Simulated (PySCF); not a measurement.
CH8OSi: frequency calculation

System: CH8OSi.
Method: RKS PBE0-D4/def2-TZVP, density fitting (PySCF 2.14.0).

The geometry is a transition state. The reaction was set up to form Si1–O7 and H2–H6 and to break Si1–H2 and H6–O7 (atoms counted from 1 in the order of the input); sticks are drawn by distance alone. The geometry comes from this level: PBE0-D4/def2-TZVP.

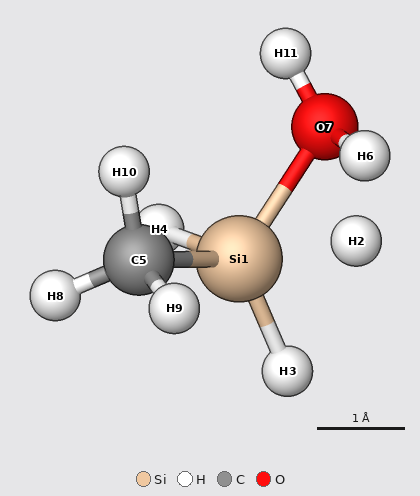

The structure as given in the input (ball-and-stick view, seen at a tilt; atoms are numbered from 1 in the order of the input). Bond lengths as drawn: C–H 1.09 Å, C–Si 1.87 Å, H–O 0.97 to 1.10 Å, H–Si 1.49 to 1.51 Å and O–Si 1.89 Å.

### The input
```python
import json, numpy as np
from pyscf import gto, scf, dft, mp, cc
EV, BOHR = 27.211386245988, 0.529177210903
mol = gto.M(atom="""
Si -0.622990 0.077639 -0.231809
H 0.081850 -1.493526 -0.578413
H -1.978248 -0.524590 -0.311220
H -0.913906 1.546603 -0.434607
C 0.220638 0.075447 1.441398
H 0.567638 -0.868765 -1.443554
O 0.357776 0.138208 -1.844796
H -0.236754 0.818072 2.099866
H 0.185310 -0.908272 1.911323
H 1.274342 0.347900 1.324097
H 1.064345 0.791284 -1.932386
""", basis="def2-tzvp", charge=0, spin=0, max_memory=8670, verbose=0)
def mean_field(mol, dm=None):
    mf = dft.RKS(mol, xc="pbe0").density_fit()
    mf.conv_tol = 1e-9; mf.grids.level = 4
    mf.kernel(dm0=dm)
    if not mf.converged: mf = mf.newton().run(mf.mo_coeff, mf.mo_occ)
    assert mf.converged
    return mf
def d4(mol):
    from pyscf.dispersion.dftd4 import DFTD4Dispersion
    real = gto.M(atom=[(mol.atom_pure_symbol(i), mol.atom_coord(i)) for i in range(11)], unit='B', charge=mol.charge, spin=None, basis='def2-svp', verbose=0)
    r = DFTD4Dispersion(real, xc="pbe0", atm=True).get_dispersion(grad=True); return r["energy"], r["gradient"]
def energy_and_gradient(mol, dm=None):
    mf = mean_field(mol, dm); e, g = d4(mol)
    return mf, (mf.e_tot + e) * EV, (mf.nuc_grad_method().kernel()[:11] + g) * EV / BOHR
out = {}
from pyscf.hessian import thermo
mf = mean_field(mol); n = mol.natm; h = mf.Hessian().kernel(); x0 = mol.atom_coords()
for i in range(n):
    for a in range(3):
        g = []
        for s in (1, -1):
            x = x0.copy(); x[i, a] += s * 0.005; g.append(d4(mol.set_geom_(x, unit='B', inplace=False))[1])
        h[i, :, a, :] += (g[0] - g[1]) / 0.01
for i in range(n): h[i, i] -= h[i].sum(0)  # translational sum rule: the analytic Hessian lacks the grid's response
w = thermo.harmonic_analysis(mol, h, imaginary_freq=False)['freq_wavenumber']; r = w[w > 0] * 1.239842e-4; T = [298.15, 498.15, 698.15, 898.15]
print("Vibrations: " + " ".join(f"{a:.2f}" for a in w) + f" cm⁻¹, zero-point energy {r.sum() / 2:.6f} eV")
A = [r.sum() / 2 + 8.617333e-5 * t * np.log(1 - np.exp(-r / 8.617333e-5 / t)).sum() for t in T]
out.update(energy=(mf.e_tot + d4(mol)[0]) * EV, converged=True, hessian=(h.transpose(0, 2, 1, 3).reshape(3 * n, -1) * EV / BOHR**2).round(5).tolist(), temperatures=T, free_energy=A)
out['s2'] = mf.spin_square()[0]; out['nelec'] = mol.nelec
print(f"Total energy {out['energy']:.6f} eV, <S^2> {out['s2']:.4f}")
json.dump(out, open("out.json", "w"), default=float)
```

Launch command:
```bash
OMP_NUM_THREADS=4 python run.py
```

### Log
```
Vibrations: -1124.35 96.68 158.68 387.74 426.53 486.74 588.46 649.09 697.52 821.09 895.32 904.16 968.00 1001.84 1065.45 1271.22 1344.17 1447.43 1448.32 1605.24 2074.11 2129.68 2216.86 3044.13 3120.19 3150.00 3800.20 cm⁻¹, zero-point energy 2.219246 eV
Total energy -11085.263083 eV, <S^2> 0.0000
```

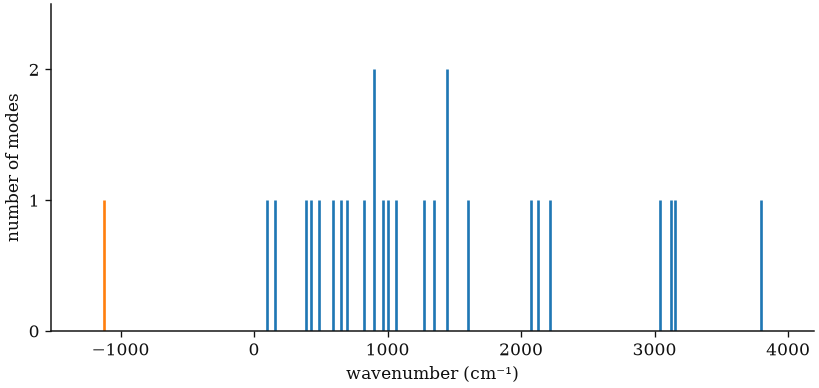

Harmonic vibrational wavenumbers from the force constants; neighbouring modes closer than 22 cm⁻¹ are counted in one stick, and imaginary ones are drawn at negative wavenumbers. 27 modes from 1124i to 3800 cm⁻¹, 1 imaginary beyond 8i (1124i cm⁻¹): a first-order saddle point, if the geometry is stationary.

### Summary

```tsv
quantity	value
outcome	converged
total energy	−11085.2631 eV
hardware	4 threads of Intel Xeon @ 2.50GHz, 180 GiB of memory available, shared host
wall time	6.6 min (CPU time 21 min)
peak memory	2 GiB
```
